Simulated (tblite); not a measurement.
**Run report: BSiH5, frequency calculation**

- system: BSiH5 (boranylsilane)
- method: GFN2-xTB harmonic vibrations, gas phase (tblite 0.8.0)

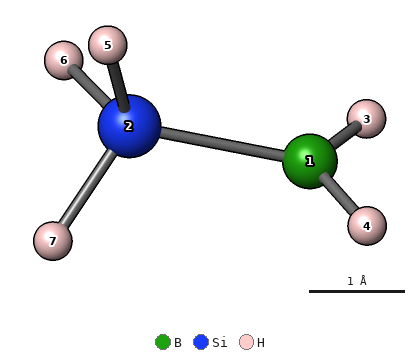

Fig. 1: The structure as given in the input (ball-and-stick view, seen at a tilt; atoms are numbered from 1 in the order of the input). Bond lengths as drawn: B–H 1.17 Å, B–Si 1.96 Å and H–Si 1.47 Å.

Input file
```
{"job": {"kind": "ir", "xc": "GFN2-xTB", "basis": "xTB"}, "charge": 0, "multiplicity": 1}
B      1.192493    -0.112468    -0.005788
Si    -0.752989     0.087693    -0.019000
H      1.914917     0.808131     0.006793
H      1.693306    -1.170637    -0.000331
H     -1.363061    -0.339440     1.252531
H     -1.257600     1.453063    -0.232153
H     -1.420399    -0.716533    -1.056207
```

The first line tells a small driver script what to run in tblite; the rest is the geometry in Å.

Run on 1 CPU thread, shared host.

Command:
```bash
OMP_NUM_THREADS=1 python <driver script> task.json out
```

Log
```
mode    cm-1     km/mol
  1     -14.4      0.03
  2     395.6     44.69
  3     447.9     42.11
  4     689.9      3.56
  5     694.4     23.54
  6     748.6     29.93
  7     803.6    219.26
  8     828.2    318.57
  9     841.6    205.06
 10    1193.0     30.99
 11    2178.5    376.29
 12    2190.0    385.04
 13    2208.6    236.32
 14    2642.3     55.35
 15    2669.3    127.26
ZPE 110.929  H(298)-E 126.229  G(298)-E 43.184 kJ/mol  S 278.54 J/(mol K)
```

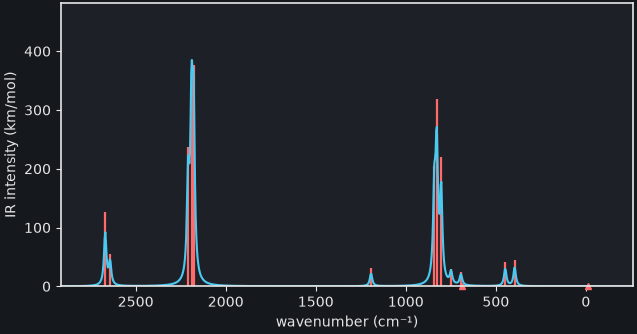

Fig. 2: Harmonic infrared spectrum, unscaled: sticks (degenerate modes added up, dark ones marked on the axis) with a Lorentzian envelope of 16 cm⁻¹ full width, scaled to the tallest stick; imaginary modes are drawn at negative wavenumbers. 15 modes from 14i to 2669 cm⁻¹, 1 imaginary beyond 8i (14i cm⁻¹): not a clean minimum; so soft a mode can be a shallow saddle, an incomplete relaxation or noise of the force constants. The strongest line is at 2190 cm⁻¹ (385 km/mol). All modes, in cm⁻¹ (km/mol): 14i (0.0), 396 (45), 448 (42), 690 (3.6), 694 (24), 749 (30), 804 (219), 828 (319), 842 (205), 1193 (31), 2178 (376), 2190 (385), 2209 (236), 2642 (55), 2669 (127).

Summary

```json
{"quantity": "outcome", "value": "converged"}
{"quantity": "total energy", "value": "−149.0110 eV"}
{"quantity": "zero-point energy", "value": "26.5130 kcal/mol"}
{"quantity": "peak memory", "value": "0.19 GiB"}
```

Timing: the GFN2-xTB harmonic vibrations run behind this (7 atoms in its input) took 0.08 s of wall time on one thread of Arm Neoverse V2. The machine was shared, so the time is rough.
